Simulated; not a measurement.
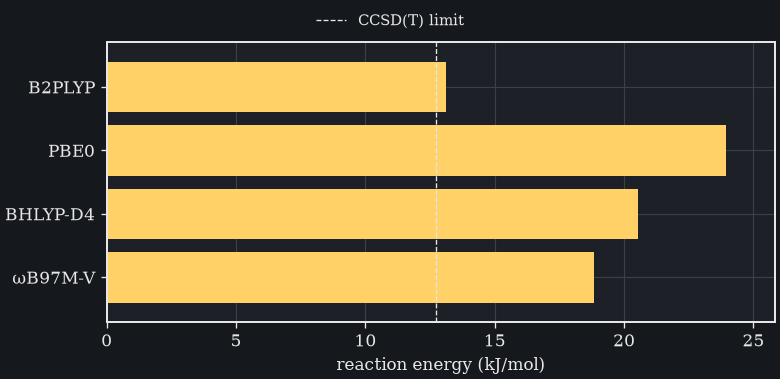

Electronic reaction energy of AlHSeClF ([F][Al]([Cl])[SeH]) + C₄H₄OS (Oc1ccsc1) → AlH₂SeOF ([OH][Al]([F])[SeH]) + C₄H₃ClS (Clc1ccsc1) (SMILES in brackets) at several levels (functionals in def2-TZVPP unless a basis is named), isolated molecules at PBE0-D4 triple-zeta geometries, minima by their frequencies, no zero-point or thermal terms. The line is frozen-core CCSD(T) at the basis limit (MP2 extrapolated from triple and quadruple zeta, plus CCSD(T) less MP2 in a smaller set). B2PLYP holds a correlation term that converges slowly with the basis, so part of the distance to the limit is basis error. No dispersion term is added to B2PLYP and PBE0.

Which level comes closest to the line (CCSD(T) limit), and which misses most?

Closest B2PLYP (13.1 kJ/mol), against 12.7 kJ/mol; farthest PBE0 (23.9 kJ/mol).

What range do the values span, the line included?

From 12.7 kJ/mol (CCSD(T) limit) to 23.9 kJ/mol (PBE0).

Note: no scalar relativity up to krypton; outer-core shells are correlated without core-valence functions, which makes the correlated values less sure.
